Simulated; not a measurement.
# C₂H₈BFO: molecular dynamics (part 1 of 5)

System: C₂H₈BFO.
Method: RHF/6-31G*.

It belongs to a series of runs on one base structure; here: dynamics from the highest image of the converged band. Figures and captions count atoms from 1; the log counts them from 0 in places.

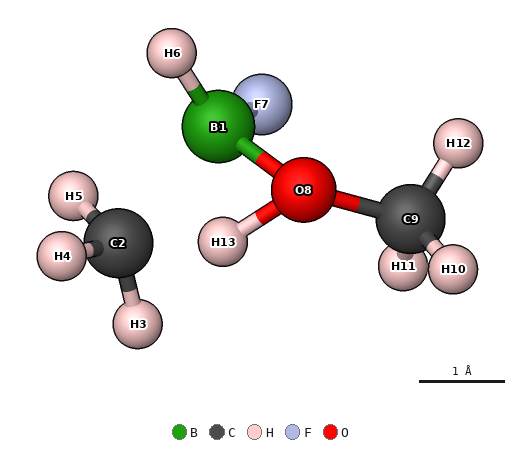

The starting structure (ball-and-stick view, seen at a tilt; atoms are numbered from 1 in the order of the input).

**Summary**

- outcome: finished
- mean temperature over the second half: 2319 K
- trajectory: 200 steps, 100 fs
- ensemble: nve
- temperature in the input: 100.0 K
- time step: 0.5 fs
- potential energy (last step): −7604.5221 eV
- mean-field energy (last step): −7604.5221 eV
- largest force (length of the vector) (last step): 2.947 eV/Å
- hardware: 1 thread of Arm Neoverse V1, 24 GiB of memory available, shared host
- wall time: 6.2 min
- peak memory: 0.16 GiB

**Notes**

So short a trajectory is not equilibrated.

**Input**
```yaml
crystal:
  periodic: [false, false, false]
  atoms:
    - { symbol: B, position_ang: [0.029851, -0.292709, 0.135327] }
    - { symbol: C, position_ang: [-0.042632, -0.072502, 1.954406] }
    - { symbol: H, position_ang: [-0.791558, -0.527634, 2.602563] }
    - { symbol: H, position_ang: [0.908238, -0.036901, 2.474603] }
    - { symbol: H, position_ang: [-0.374322, 0.948766, 1.803864] }
    - { symbol: H, position_ang: [0.983314, 0.300931, -0.250112] }
    - { symbol: F, position_ang: [-1.179243, 0.018355, -0.38228] }
    - { symbol: O, position_ang: [0.246611, -1.81689, 0.16538] }
    - { symbol: C, position_ang: [-0.771549, -2.6872, -0.292413] }
    - { symbol: H, position_ang: [-0.448994, -3.698747, -0.093186] }
    - { symbol: H, position_ang: [-1.71067, -2.496495, 0.211646] }
    - { symbol: H, position_ang: [-0.908691, -2.550576, -1.355288] }
    - { symbol: H, position_ang: [0.098648, -1.266098, 1.223784] }
basis:
  gaussian: { orbitals: "6-31G*" }
hamiltonian:
  xc: hf
md:
  timestep: 0.5
  n_steps: 200
  ensemble: nve
  temperature: 100.0
  initial_velocities: maxwell_boltzmann
  seed: 3756
```

Command:
```bash
dft run input.yaml --threads 1 --pin off --max-ram 2048MiB --backend cpu --events-out ev --progress --plain --runs-dir out
```

**Output**
```
Engine: dft, aarch64-unknown-linux-gnu
Functional definition: HF
  exchange = exact_x
  correlation = 0
1042 factors; integrals over basis functions are off by at most 4.8e-4 eV
mean field evaluation 1: about -7598.6895 eV, gradient 3.4e1 eV
mean field evaluation 2: about -7598.7619 eV, gradient 3.4e1 eV
mean field evaluation 4: about -7601.3569 eV, gradient 3.7e0 eV
mean field evaluation 8: about -7601.3924 eV, gradient 1.2e-4 eV
mean field -7601.39240400 eV, -279.3460184383 hartree, gradient 1.7e-5 eV, S^2 0.000000; 0 other end points of the search recorded, 0 dependent functions left out
the calculation of the forces begins
reference -7601.39240400 eV, -279.3460184383 hartree; 21, 21 occupied and 70, 70 virtual orbitals, 1042 factors
md step     0: t =     0.00 fs  T =   100.0 K  F+E_penalty+E_count = -7601.39240400 eV  E_kin = 0.142186 eV  conserved = -7601.25021800 eV  (33 SCF iters)
these checks for a lower state are left out or cut short: starts, cluster_reference, orbital_swaps, neighbouring_geometries, increment
1042 factors; integrals over basis functions are off by at most 4.8e-4 eV
mean field evaluation 16: about -7601.3858 eV, gradient 8.3e-4 eV
mean field -7601.38575435 eV, -279.3457740682 hartree, gradient 1.6e-5 eV, S^2 0.000000; 0 other end points of the search recorded, 0 dependent functions left out
the calculation of the forces begins
reference -7601.38575435 eV, -279.3457740682 hartree; 21, 21 occupied and 70, 70 virtual orbitals, 1042 factors
md step     1: t =     0.50 fs  T =    95.4 K  F+E_penalty+E_count = -7601.38575435 eV  E_kin = 0.135677 eV  conserved = -7601.25007727 eV  (32 SCF iters)
[... from here on the SCF iterations and repeated set-up lines of each step are left out, up to the last step ...]
md step     2: t =     1.00 fs  T =    83.2 K  F+E_penalty+E_count = -7601.36794271 eV  E_kin = 0.118230 eV  conserved = -7601.24971244 eV  (25 SCF iters)
md step     3: t =     1.50 fs  T =    67.1 K  F+E_penalty+E_count = -7601.34466479 eV  E_kin = 0.095415 eV  conserved = -7601.24925015 eV  (25 SCF iters)
md step     4: t =     2.00 fs  T =    52.2 K  F+E_penalty+E_count = -7601.32313471 eV  E_kin = 0.074279 eV  conserved = -7601.24885545 eV  (25 SCF iters)
md step     5: t =     2.50 fs  T =    42.8 K  F+E_penalty+E_count = -7601.30951490 eV  E_kin = 0.060848 eV  conserved = -7601.24866712 eV  (25 SCF iters)
md step     6: t =     3.00 fs  T =    40.8 K  F+E_penalty+E_count = -7601.30676485 eV  E_kin = 0.058028 eV  conserved = -7601.24873670 eV  (25 SCF iters)
md step     7: t =     3.50 fs  T =    45.6 K  F+E_penalty+E_count = -7601.31383132 eV  E_kin = 0.064821 eV  conserved = -7601.24900997 eV  (26 SCF iters)
md step     8: t =     4.00 fs  T =    54.2 K  F+E_penalty+E_count = -7601.32646182 eV  E_kin = 0.077099 eV  conserved = -7601.24936308 eV  (26 SCF iters)
md step     9: t =     4.50 fs  T =    62.9 K  F+E_penalty+E_count = -7601.33911450 eV  E_kin = 0.089452 eV  conserved = -7601.24966245 eV  (26 SCF iters)
md step    10: t =     5.00 fs  T =    68.4 K  F+E_penalty+E_count = -7601.34706524 eV  E_kin = 0.097256 eV  conserved = -7601.24980874 eV  (27 SCF iters)
md step    11: t =     5.50 fs  T =    69.1 K  F+E_penalty+E_count = -7601.34801102 eV  E_kin = 0.098258 eV  conserved = -7601.24975326 eV  (32 SCF iters)
md step    12: t =     6.00 fs  T =    65.7 K  F+E_penalty+E_count = -7601.34286465 eV  E_kin = 0.093364 eV  conserved = -7601.24950112 eV  (32 SCF iters)
md step    13: t =     6.50 fs  T =    60.9 K  F+E_penalty+E_count = -7601.33566480 eV  E_kin = 0.086553 eV  conserved = -7601.24911190 eV  (26 SCF iters)
md step    14: t =     7.00 fs  T =    59.0 K  F+E_penalty+E_count = -7601.33260546 eV  E_kin = 0.083914 eV  conserved = -7601.24869163 eV  (26 SCF iters)
md step    15: t =     7.50 fs  T =    64.7 K  F+E_penalty+E_count = -7601.34035225 eV  E_kin = 0.091990 eV  conserved = -7601.24836274 eV  (32 SCF iters)
md step    16: t =     8.00 fs  T =    81.5 K  F+E_penalty+E_count = -7601.36414694 eV  E_kin = 0.115933 eV  conserved = -7601.24821429 eV  (32 SCF iters)
md step    17: t =     8.50 fs  T =   111.3 K  F+E_penalty+E_count = -7601.40645716 eV  E_kin = 0.158191 eV  conserved = -7601.24826576 eV  (32 SCF iters)
md step    18: t =     9.00 fs  T =   153.5 K  F+E_penalty+E_count = -7601.46672263 eV  E_kin = 0.218247 eV  conserved = -7601.24847592 eV  (33 SCF iters)
md step    19: t =     9.50 fs  T =   206.3 K  F+E_penalty+E_count = -7601.54206617 eV  E_kin = 0.293264 eV  conserved = -7601.24880192 eV  (31 SCF iters)
md step    20: t =    10.00 fs  T =   266.4 K  F+E_penalty+E_count = -7601.62810340 eV  E_kin = 0.378830 eV  conserved = -7601.24927301 eV  (31 SCF iters)
md step    21: t =    10.50 fs  T =   329.7 K  F+E_penalty+E_count = -7601.71876507 eV  E_kin = 0.468740 eV  conserved = -7601.25002555 eV  (31 SCF iters)
md step    22: t =    11.00 fs  T =   389.2 K  F+E_penalty+E_count = -7601.80465557 eV  E_kin = 0.553427 eV  conserved = -7601.25122813 eV  (33 SCF iters)
md step    23: t =    11.50 fs  T =   434.9 K  F+E_penalty+E_count = -7601.87113688 eV  E_kin = 0.618310 eV  conserved = -7601.25282682 eV  (31 SCF iters)
md step    24: t =    12.00 fs  T =   454.2 K  F+E_penalty+E_count = -7601.89995229 eV  E_kin = 0.645813 eV  conserved = -7601.25413885 eV  (31 SCF iters)
md step    25: t =    12.50 fs  T =   440.4 K  F+E_penalty+E_count = -7601.87993301 eV  E_kin = 0.626207 eV  conserved = -7601.25372618 eV  (31 SCF iters)
md step    26: t =    13.00 fs  T =   405.5 K  F+E_penalty+E_count = -7601.82714242 eV  E_kin = 0.576633 eV  conserved = -7601.25050989 eV  (31 SCF iters)
md step    27: t =    13.50 fs  T =   387.2 K  F+E_penalty+E_count = -7601.79675759 eV  E_kin = 0.550611 eV  conserved = -7601.24614702 eV  (31 SCF iters)
md step    28: t =    14.00 fs  T =   429.2 K  F+E_penalty+E_count = -7601.85524465 eV  E_kin = 0.610258 eV  conserved = -7601.24498634 eV  (32 SCF iters)
md step    29: t =    14.50 fs  T =   541.7 K  F+E_penalty+E_count = -7602.01900684 eV  E_kin = 0.770188 eV  conserved = -7601.24881851 eV  (32 SCF iters)
md step    30: t =    15.00 fs  T =   686.9 K  F+E_penalty+E_count = -7602.23075870 eV  E_kin = 0.976737 eV  conserved = -7601.25402132 eV  (30 SCF iters)
md step    31: t =    15.50 fs  T =   811.2 K  F+E_penalty+E_count = -7602.40982050 eV  E_kin = 1.153351 eV  conserved = -7601.25646913 eV  (31 SCF iters)
md step    32: t =    16.00 fs  T =   884.1 K  F+E_penalty+E_count = -7602.51264694 eV  E_kin = 1.257062 eV  conserved = -7601.25558511 eV  (31 SCF iters)
md step    33: t =    16.50 fs  T =   909.1 K  F+E_penalty+E_count = -7602.54568787 eV  E_kin = 1.292632 eV  conserved = -7601.25305556 eV  (31 SCF iters)
md step    34: t =    17.00 fs  T =   909.1 K  F+E_penalty+E_count = -7602.54316729 eV  E_kin = 1.292650 eV  conserved = -7601.25051681 eV  (31 SCF iters)
md step    35: t =    17.50 fs  T =   909.9 K  F+E_penalty+E_count = -7602.54243119 eV  E_kin = 1.293681 eV  conserved = -7601.24875039 eV  (31 SCF iters)
md step    36: t =    18.00 fs  T =   930.4 K  F+E_penalty+E_count = -7602.57078851 eV  E_kin = 1.322919 eV  conserved = -7601.24786926 eV  (31 SCF iters)
md step    37: t =    18.50 fs  T =   981.0 K  F+E_penalty+E_count = -7602.64250927 eV  E_kin = 1.394794 eV  conserved = -7601.24771567 eV  (30 SCF iters)
md step    38: t =    19.00 fs  T =  1063.6 K  F+E_penalty+E_count = -7602.76044765 eV  E_kin = 1.512293 eV  conserved = -7601.24815455 eV  (31 SCF iters)
md step    39: t =    19.50 fs  T =  1173.6 K  F+E_penalty+E_count = -7602.91788993 eV  E_kin = 1.668712 eV  conserved = -7601.24917797 eV  (31 SCF iters)
md step    40: t =    20.00 fs  T =  1299.8 K  F+E_penalty+E_count = -7603.09894129 eV  E_kin = 1.848114 eV  conserved = -7601.25082763 eV  (31 SCF iters)
md step    41: t =    20.50 fs  T =  1424.5 K  F+E_penalty+E_count = -7603.27848380 eV  E_kin = 2.025495 eV  conserved = -7601.25298836 eV  (31 SCF iters)
md step    42: t =    21.00 fs  T =  1525.9 K  F+E_penalty+E_count = -7603.42477279 eV  E_kin = 2.169667 eV  conserved = -7601.25510622 eV  (31 SCF iters)
md step    43: t =    21.50 fs  T =  1584.4 K  F+E_penalty+E_count = -7603.50874382 eV  E_kin = 2.252753 eV  conserved = -7601.25599039 eV  (31 SCF iters)
md step    44: t =    22.00 fs  T =  1595.0 K  F+E_penalty+E_count = -7603.52212232 eV  E_kin = 2.267886 eV  conserved = -7601.25423658 eV  (33 SCF iters)
md step    45: t =    22.50 fs  T =  1580.0 K  F+E_penalty+E_count = -7603.49642527 eV  E_kin = 2.246514 eV  conserved = -7601.24991150 eV  (31 SCF iters)
md step    46: t =    23.00 fs  T =  1584.0 K  F+E_penalty+E_count = -7603.49832678 eV  E_kin = 2.252181 eV  conserved = -7601.24614568 eV  (31 SCF iters)
md step    47: t =    23.50 fs  T =  1643.1 K  F+E_penalty+E_count = -7603.58298389 eV  E_kin = 2.336249 eV  conserved = -7601.24673459 eV  (31 SCF iters)
md step    48: t =    24.00 fs  T =  1751.6 K  F+E_penalty+E_count = -7603.74164223 eV  E_kin = 2.490473 eV  conserved = -7601.25116916 eV  (30 SCF iters)
md step    49: t =    24.50 fs  T =  1866.1 K  F+E_penalty+E_count = -7603.90860122 eV  E_kin = 2.653322 eV  conserved = -7601.25527941 eV  (31 SCF iters)
md step    50: t =    25.00 fs  T =  1943.2 K  F+E_penalty+E_count = -7604.01938576 eV  E_kin = 2.763023 eV  conserved = -7601.25636253 eV  (31 SCF iters)
md step    51: t =    25.50 fs  T =  1967.4 K  F+E_penalty+E_count = -7604.05211125 eV  E_kin = 2.797299 eV  conserved = -7601.25481203 eV  (31 SCF iters)
md step    52: t =    26.00 fs  T =  1950.3 K  F+E_penalty+E_count = -7604.02530010 eV  E_kin = 2.773015 eV  conserved = -7601.25228490 eV  (31 SCF iters)
md step    53: t =    26.50 fs  T =  1916.2 K  F+E_penalty+E_count = -7603.97464747 eV  E_kin = 2.724532 eV  conserved = -7601.25011510 eV  (31 SCF iters)
md step    54: t =    27.00 fs  T =  1887.4 K  F+E_penalty+E_count = -7603.93249053 eV  E_kin = 2.683620 eV  conserved = -7601.24887023 eV  (31 SCF iters)
md step    55: t =    27.50 fs  T =  1877.6 K  F+E_penalty+E_count = -7603.91817461 eV  E_kin = 2.669676 eV  conserved = -7601.24849886 eV  (30 SCF iters)
md step    56: t =    28.00 fs  T =  1891.3 K  F+E_penalty+E_count = -7603.93789524 eV  E_kin = 2.689221 eV  conserved = -7601.24867459 eV  (31 SCF iters)
md step    57: t =    28.50 fs  T =  1927.0 K  F+E_penalty+E_count = -7603.98908549 eV  E_kin = 2.739973 eV  conserved = -7601.24911280 eV  (30 SCF iters)
md step    58: t =    29.00 fs  T =  1979.7 K  F+E_penalty+E_count = -7604.06462062 eV  E_kin = 2.814910 eV  conserved = -7601.24971074 eV  (31 SCF iters)
md step    59: t =    29.50 fs  T =  2042.4 K  F+E_penalty+E_count = -7604.15458880 eV  E_kin = 2.904074 eV  conserved = -7601.25051461 eV  (31 SCF iters)
md step    60: t =    30.00 fs  T =  2106.0 K  F+E_penalty+E_count = -7604.24597425 eV  E_kin = 2.994375 eV  conserved = -7601.25159899 eV  (31 SCF iters)
md step    61: t =    30.50 fs  T =  2158.5 K  F+E_penalty+E_count = -7604.32203879 eV  E_kin = 3.069127 eV  conserved = -7601.25291142 eV  (31 SCF iters)
md step    62: t =    31.00 fs  T =  2187.1 K  F+E_penalty+E_count = -7604.36380019 eV  E_kin = 3.109717 eV  conserved = -7601.25408368 eV  (31 SCF iters)
md step    63: t =    31.50 fs  T =  2181.6 K  F+E_penalty+E_count = -7604.35629318 eV  E_kin = 3.101986 eV  conserved = -7601.25430698 eV  (31 SCF iters)
md step    64: t =    32.00 fs  T =  2143.8 K  F+E_penalty+E_count = -7604.30078781 eV  E_kin = 3.048144 eV  conserved = -7601.25264419 eV  (31 SCF iters)
md step    65: t =    32.50 fs  T =  2094.5 K  F+E_penalty+E_count = -7604.22720580 eV  E_kin = 2.978019 eV  conserved = -7601.24918648 eV  (31 SCF iters)
md step    66: t =    33.00 fs  T =  2070.3 K  F+E_penalty+E_count = -7604.18985892 eV  E_kin = 2.943688 eV  conserved = -7601.24617131 eV  (33 SCF iters)
md step    67: t =    33.50 fs  T =  2100.7 K  F+E_penalty+E_count = -7604.23341930 eV  E_kin = 2.986926 eV  conserved = -7601.24649323 eV  (32 SCF iters)
md step    68: t =    34.00 fs  T =  2181.9 K  F+E_penalty+E_count = -7604.35245464 eV  E_kin = 3.102318 eV  conserved = -7601.25013639 eV  (31 SCF iters)
md step    69: t =    34.50 fs  T =  2277.4 K  F+E_penalty+E_count = -7604.49207861 eV  E_kin = 3.238095 eV  conserved = -7601.25398354 eV  (31 SCF iters)
md step    70: t =    35.00 fs  T =  2346.5 K  F+E_penalty+E_count = -7604.59185577 eV  E_kin = 3.336382 eV  conserved = -7601.25547409 eV  (31 SCF iters)
md step    71: t =    35.50 fs  T =  2369.9 K  F+E_penalty+E_count = -7604.62416371 eV  E_kin = 3.369623 eV  conserved = -7601.25454101 eV  (31 SCF iters)
md step    72: t =    36.00 fs  T =  2352.9 K  F+E_penalty+E_count = -7604.59797388 eV  E_kin = 3.345441 eV  conserved = -7601.25253274 eV  (31 SCF iters)
md step    73: t =    36.50 fs  T =  2313.7 K  F+E_penalty+E_count = -7604.54050471 eV  E_kin = 3.289798 eV  conserved = -7601.25070681 eV  (31 SCF iters)
md step    74: t =    37.00 fs  T =  2270.8 K  F+E_penalty+E_count = -7604.47840201 eV  E_kin = 3.228796 eV  conserved = -7601.24960617 eV  (31 SCF iters)
md step    75: t =    37.50 fs  T =  2236.2 K  F+E_penalty+E_count = -7604.42870502 eV  E_kin = 3.179546 eV  conserved = -7601.24915853 eV  (31 SCF iters)
md step    76: t =    38.00 fs  T =  2215.3 K  F+E_penalty+E_count = -7604.39896305 eV  E_kin = 3.149904 eV  conserved = -7601.24905913 eV  (31 SCF iters)
md step    77: t =    38.50 fs  T =  2209.9 K  F+E_penalty+E_count = -7604.39121553 eV  E_kin = 3.142132 eV  conserved = -7601.24908373 eV  (32 SCF iters)
md step    78: t =    39.00 fs  T =  2219.6 K  F+E_penalty+E_count = -7604.40520501 eV  E_kin = 3.156019 eV  conserved = -7601.24918620 eV  (32 SCF iters)
md step    79: t =    39.50 fs  T =  2243.3 K  F+E_penalty+E_count = -7604.43916261 eV  E_kin = 3.189718 eV  conserved = -7601.24944437 eV  (31 SCF iters)
md step    80: t =    40.00 fs  T =  2277.9 K  F+E_penalty+E_count = -7604.48879301 eV  E_kin = 3.238824 eV  conserved = -7601.24996892 eV  (31 SCF iters)
md step    81: t =    40.50 fs  T =  2317.4 K  F+E_penalty+E_count = -7604.54578785 eV  E_kin = 3.294963 eV  conserved = -7601.25082443 eV  (31 SCF iters)
md step    82: t =    41.00 fs  T =  2352.7 K  F+E_penalty+E_count = -7604.59712016 eV  E_kin = 3.345175 eV  conserved = -7601.25194527 eV  (31 SCF iters)
md step    83: t =    41.50 fs  T =  2372.5 K  F+E_penalty+E_count = -7604.62643461 eV  E_kin = 3.373407 eV  conserved = -7601.25302715 eV  (31 SCF iters)
md step    84: t =    42.00 fs  T =  2367.0 K  F+E_penalty+E_count = -7604.61906756 eV  E_kin = 3.365613 eV  conserved = -7601.25345490 eV  (31 SCF iters)
md step    85: t =    42.50 fs  T =  2334.1 K  F+E_penalty+E_count = -7604.57129868 eV  E_kin = 3.318776 eV  conserved = -7601.25252282 eV  (31 SCF iters)
md step    86: t =    43.00 fs  T =  2285.5 K  F+E_penalty+E_count = -7604.49991477 eV  E_kin = 3.249717 eV  conserved = -7601.25019771 eV  (31 SCF iters)
md step    87: t =    43.50 fs  T =  2245.7 K  F+E_penalty+E_count = -7604.44101017 eV  E_kin = 3.193128 eV  conserved = -7601.24788215 eV  (31 SCF iters)
md step    88: t =    44.00 fs  T =  2237.4 K  F+E_penalty+E_count = -7604.42879850 eV  E_kin = 3.181207 eV  conserved = -7601.24759138 eV  (33 SCF iters)
md step    89: t =    44.50 fs  T =  2263.1 K  F+E_penalty+E_count = -7604.46746555 eV  E_kin = 3.217827 eV  conserved = -7601.24963905 eV  (31 SCF iters)
md step    90: t =    45.00 fs  T =  2303.3 K  F+E_penalty+E_count = -7604.52704951 eV  E_kin = 3.274921 eV  conserved = -7601.25212861 eV  (31 SCF iters)
md step    91: t =    45.50 fs  T =  2332.6 K  F+E_penalty+E_count = -7604.56977111 eV  E_kin = 3.316563 eV  conserved = -7601.25320823 eV  (31 SCF iters)
md step    92: t =    46.00 fs  T =  2338.0 K  F+E_penalty+E_count = -7604.57694863 eV  E_kin = 3.324243 eV  conserved = -7601.25270601 eV  (31 SCF iters)
md step    93: t =    46.50 fs  T =  2322.0 K  F+E_penalty+E_count = -7604.55313691 eV  E_kin = 3.301584 eV  conserved = -7601.25155332 eV  (31 SCF iters)
md step    94: t =    47.00 fs  T =  2295.0 K  F+E_penalty+E_count = -7604.51371599 eV  E_kin = 3.263133 eV  conserved = -7601.25058306 eV  (31 SCF iters)
md step    95: t =    47.50 fs  T =  2266.5 K  F+E_penalty+E_count = -7604.47263145 eV  E_kin = 3.222593 eV  conserved = -7601.25003893 eV  (31 SCF iters)
md step    96: t =    48.00 fs  T =  2242.4 K  F+E_penalty+E_count = -7604.43813201 eV  E_kin = 3.188357 eV  conserved = -7601.24977462 eV  (31 SCF iters)
md step    97: t =    48.50 fs  T =  2225.8 K  F+E_penalty+E_count = -7604.41437491 eV  E_kin = 3.164775 eV  conserved = -7601.24960023 eV  (31 SCF iters)
md step    98: t =    49.00 fs  T =  2218.6 K  F+E_penalty+E_count = -7604.40403551 eV  E_kin = 3.154584 eV  conserved = -7601.24945179 eV  (30 SCF iters)
md step    99: t =    49.50 fs  T =  2222.4 K  F+E_penalty+E_count = -7604.40927466 eV  E_kin = 3.159891 eV  conserved = -7601.24938361 eV  (31 SCF iters)
md step   100: t =    50.00 fs  T =  2237.6 K  F+E_penalty+E_count = -7604.43099362 eV  E_kin = 3.181492 eV  conserved = -7601.24950131 eV  (31 SCF iters)
md step   101: t =    50.50 fs  T =  2262.8 K  F+E_penalty+E_count = -7604.46730404 eV  E_kin = 3.217397 eV  conserved = -7601.24990716 eV  (31 SCF iters)
md step   102: t =    51.00 fs  T =  2293.8 K  F+E_penalty+E_count = -7604.51210321 eV  E_kin = 3.261455 eV  conserved = -7601.25064835 eV  (31 SCF iters)
md step   103: t =    51.50 fs  T =  2323.0 K  F+E_penalty+E_count = -7604.55462452 eV  E_kin = 3.302991 eV  conserved = -7601.25163358 eV  (31 SCF iters)
md step   104: t =    52.00 fs  T =  2341.1 K  F+E_penalty+E_count = -7604.58124815 eV  E_kin = 3.328736 eV  conserved = -7601.25251193 eV  (31 SCF iters)
md step   105: t =    52.50 fs  T =  2341.0 K  F+E_penalty+E_count = -7604.58118149 eV  E_kin = 3.328541 eV  conserved = -7601.25264031 eV  (31 SCF iters)
md step   106: t =    53.00 fs  T =  2324.0 K  F+E_penalty+E_count = -7604.55588756 eV  E_kin = 3.304435 eV  conserved = -7601.25145236 eV  (31 SCF iters)
md step   107: t =    53.50 fs  T =  2304.6 K  F+E_penalty+E_count = -7604.52619007 eV  E_kin = 3.276864 eV  conserved = -7601.24932653 eV  (30 SCF iters)
md step   108: t =    54.00 fs  T =  2304.8 K  F+E_penalty+E_count = -7604.52500417 eV  E_kin = 3.277042 eV  conserved = -7601.24796248 eV  (31 SCF iters)
```
